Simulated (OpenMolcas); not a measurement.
# CH3 (methyl radical): levels of theory compared

Aim: a comparison of 6 runs (U-r2SCAN/STO-3G, UM06-2X/STO-3G, UPBE/STO-3G, USVWN5/STO-3G, ROMP2/STO-3G, ROCCSD(T)/STO-3G) of CH3 (methyl radical). 

The results are computed with OpenMolcas 26.06.

### 1 Starting point

CH3: 4 atoms, total charge 0, spin state doublet. SMILES: `[CH3]`. The C1–H4 distance was set to 1.350 Å, away from the relaxed value.

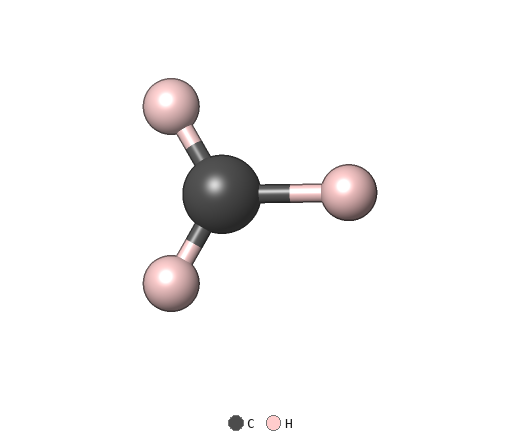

Viewed from a chosen angle; carbon dark grey, hydrogen pink.

### 2 The energy at U-r2SCAN/STO-3G (run 1)

Input file calc.inp:

```
&GATEWAY
BASLIB=$CurrDir
COORD
4
angstrom
C       -0.197993       0.183568      -0.002850
H       -0.106793       1.085468       0.584350
H       -1.081193       0.015968      -0.601550
H        0.792000      -0.734300       0.011400
BASIS=STO-3G
GROUP=NoSym
&SEWARD
GRIDINPUT
Grid=UltraFine
End of Grid
&SCF
UHF
SPIN=2
KSDFT=2
1.0 MGGA_X_R2SCAN
1.0 MGGA_C_R2SCAN
THRESHOLDS=1e-10 1e-07 1e-07 1e-05
PRORBITALS=1 1
```

The basis set STO-3G is read from a file made from the Basis Set Exchange's data (not shown).

Command:

```
$ export MOLCAS_MEM=1860
$ pymolcas calc.inp > calc.log
```

The log of the run:

```text
--- Start Module: gateway ---
[...]
--- Stop Module: gateway /rc=_RC_ALL_IS_WELL_ ---
--- Start Module: seward ---
[...]
      Basis functions            8
--- Stop Module: seward /rc=_RC_ALL_IS_WELL_ ---
--- Start Module: scf ---
[...]
       Convergence after  10 Iterations
[...]
::    Total KS-DFT energy                             -39.2843300978
[...]
      Total spin, S                                     0.5051006920
[...]
      Total electronic charge=    9.000000
      Total            charge=   -0.000000
[...]
      Dipole Moment (debye):
      Origin of the operator (angstrom)=   -0.1847    0.1713   -0.0027
                   X= -3.8829E-02               Y=  3.6030E-02               Z= -5.9067E-04           Total=  5.2974E-02
      Quadrupole Moment (debye*angstrom):
[...]
--- Stop Module: scf /rc=_RC_ALL_IS_WELL_ ---
[...]
```

Wall time 5.1 s (1 thread of Arm Neoverse V1, shared host); peak memory 0.37 GiB.

### 3 The energy at UM06-2X/STO-3G (run 2)

Input file calc.input:

```
* CH3 Kohn-Sham DFT
&gateway
baslib
$CurrDir
coord
4
angstrom
C       -0.197993       0.183568      -0.002850
H       -0.106793       1.085468       0.584350
H       -1.081193       0.015968      -0.601550
H        0.792000      -0.734300       0.011400
basis
STO-3G
group
NoSym
&seward
gridinput
Grid=UltraFine
End of Grid
&scf
uhf
spin
2
ksdft
M062X
thresholds
1e-10 1e-07 1e-07 1e-05
prorbitals
1 1
```

The basis set STO-3G is read from a file made from the Basis Set Exchange's data (not shown).

Command:

```
$ export MOLCAS_MEM=1860
$ pymolcas calc.input > calc.log
```

The log of the run:

```text
--- Start Module: gateway ---
[...]
--- Stop Module: gateway /rc=_RC_ALL_IS_WELL_ ---
--- Start Module: seward ---
[...]
      Basis functions            8
--- Stop Module: seward /rc=_RC_ALL_IS_WELL_ ---
--- Start Module: scf ---
[...]
       Convergence after  10 Iterations
[...]
::    Total KS-DFT energy                             -39.2900937561
[...]
      Total spin, S                                     0.5052210143
[...]
      Total electronic charge=    9.000000
      Total            charge=   -0.000000
[...]
      Dipole Moment (debye):
      Origin of the operator (angstrom)=   -0.1847    0.1713   -0.0027
                   X= -1.9655E-02               Y=  1.8250E-02               Z= -3.1143E-04           Total=  2.6823E-02
      Quadrupole Moment (debye*angstrom):
[...]
--- Stop Module: scf /rc=_RC_ALL_IS_WELL_ ---
[...]
```

Wall time 4.8 s (1 thread of Arm Neoverse V1, shared host); peak memory 0.37 GiB.

### 4 A single-point energy at UPBE/STO-3G (run 3)

Input file calc.input:

```
* CH3 Kohn-Sham DFT

&gateway
  baslib
  $CurrDir
  coord
  4
  angstrom
  C       -0.197993       0.183568      -0.002850
  H       -0.106793       1.085468       0.584350
  H       -1.081193       0.015968      -0.601550
  H        0.792000      -0.734300       0.011400
  basis
  STO-3G
  group
  NoSym

&seward
  gridinput
  Grid=UltraFine
  End of Grid

&scf
  uhf
  spin
  2
  ksdft
  PBE
  thresholds
  1e-10 1e-07 1e-07 1e-05
  prorbitals
  1 1
```

The basis set STO-3G is read from a file made from the Basis Set Exchange's data (not shown).

Command:

```
$ export MOLCAS_MEM=1860
$ pymolcas calc.input > calc.log
```

The log of the run:

```text
--- Start Module: gateway ---
[...]
--- Stop Module: gateway /rc=_RC_ALL_IS_WELL_ ---
--- Start Module: seward ---
[...]
      Basis functions            8
--- Stop Module: seward /rc=_RC_ALL_IS_WELL_ ---
--- Start Module: scf ---
[...]
       Convergence after  10 Iterations
[...]
::    Total KS-DFT energy                             -39.2426399845
[...]
      Total spin, S                                     0.5028471808
[...]
      Total electronic charge=    9.000000
      Total            charge=   -0.000000
[...]
      Dipole Moment (debye):
      Origin of the operator (angstrom)=   -0.1847    0.1713   -0.0027
                   X= -3.8809E-02               Y=  3.6013E-02               Z= -5.9464E-04           Total=  5.2947E-02
      Quadrupole Moment (debye*angstrom):
[...]
--- Stop Module: scf /rc=_RC_ALL_IS_WELL_ ---
[...]
```

It took 3.9 s on 1 thread of Arm Neoverse V1, shared host; peak memory 0.37 GiB.

Runs 4 to 5 aren't shown in full; the table further down has their settings and results.

### 5 A single-point energy at ROCCSD(T)/STO-3G (run 6)

Input file calc.input:

```
&GATEWAY
  BasLib=$CurrDir
  Coord
  4
  angstrom
  C       -0.197993       0.183568      -0.002850
  H       -0.106793       1.085468       0.584350
  H       -1.081193       0.015968      -0.601550
  H        0.792000      -0.734300       0.011400
  Basis=STO-3G
  Group=NoSym

&SEWARD

&SCF
  UHF
  Spin=2
  Thresholds=1e-10 1e-07 1e-07 1e-05
  PrOrbitals=1 1

&RASSCF
  FileOrb=$Project.UnaOrb
  Spin=2
  Nactel=1 0 0
  Inactive=4
  Ras2=1
  OutOrbitals=Canonical
  OrbListing=Nothing

&MOTRA
  JobIph
  Frozen=1

&CCSDT
  CCT
  Triples=3
  Iterations=80
  Accuracy=1e-08
  Extrapolation=5 4
```

The basis set STO-3G is read from a file made from the Basis Set Exchange's data (not shown).

Command:

```
$ export MOLCAS_MEM=1860
$ pymolcas calc.input > calc.log
```

The log of the run:

```text
--- Start Module: gateway ---
[...]
--- Stop Module: gateway /rc=_RC_ALL_IS_WELL_ ---
[...]
      Basis functions            8
[...]
       Convergence after  12 Iterations
[...]
::    Total SCF energy                                -39.0333500061
[...]
      Total spin, S                                     0.5177318551
[...]
      Number of active orbitals                  1
[...]
      Spin quantum number                      0.5
[...]
      Active orbitals                            1
[...]
      Number of CSFs                             1
[...]
      Number of root(s) required                 1
[...]
      Convergence after  5 iterations
[...]
      printout of CI-coefficients larger than  0.05 for root  1
      energy=     -39.027293
      conf/sym  1     Coeff  Weight
             1  u   1.00000 1.00000
      Natural orbitals and occupation numbers for root  1
      sym 1:   1.000000
      ************************************************************************************************************************
      *                                                    Final results                                                     *
[...]
::    RASSCF root number  1 Total energy:    -39.02729287
[...]
      Total electronic charge=    9.000000
      Total            charge=   -0.000000
[...]
      Dipole Moment (debye):
      Origin of the operator (angstrom)=   -0.1847    0.1713   -0.0027
                   X= -3.7559E-02               Y=  3.4860E-02               Z= -5.6681E-04           Total=  5.1247E-02
      Quadrupole Moment (debye*angstrom):
[...]
--- Start Module: motra ---
[...]
--- Start Module: ccsdt ---
[...]
      Convergence after                    15  Iterations
      Total energy (diff) :     -39.10316899       0.00000001
[...]
 METHOD                       : CCSD+T(CCSD)+<T3(1)WT1>+<T3(1)UT2> = CCSD(T)
[...]
       CCSD     =       -39.1031689902352
[...]
```

Run time: 2.4 s. Hardware: 1 thread of Arm Neoverse V1, shared host; peak memory 0.37 GiB.

### 6 Overview of the runs

```csv
run,level,integration grid,frozen core orbitals,energy (Eh),dipole moment (D),HOMO energy (eV),LUMO energy (eV),wall time
1,U-r2SCAN/STO-3G,UltraFine,–,-39.284330,0.05,-3.51,2.04,5.1 s
2,UM06-2X/STO-3G,UltraFine,–,-39.290094,0.03,-5.91,4.08,4.8 s
3,UPBE/STO-3G,UltraFine,–,-39.242640,0.05,-2.80,0.89,3.9 s
4,USVWN5/STO-3G,UltraFine,–,-38.891226,0.02,-2.43,0.37,3.6 s
5,ROMP2/STO-3G,–,1,-39.077268,–,–,–,2.3 s
6,ROCCSD(T)/STO-3G,–,1,-39.103387,–,–,–,2.4 s
```

### 7 Summary of results

```
             quantity         value
  run 6: total energy  -39.10339 Eh
run 6: (T) correction     -0.22 mEh
```

Over runs 1, 2, 3, 4 the dipole moment (its size) runs from 0.02 D (USVWN5/STO-3G) to 0.05 D (U-r2SCAN/STO-3G). Totals of different functionals can't be ranked against each other. In runs 1, 2, 3, 4, 5, 6 the basis is minimal, so the values are rough. All runs together took 22 s, the longest 5.1 s.
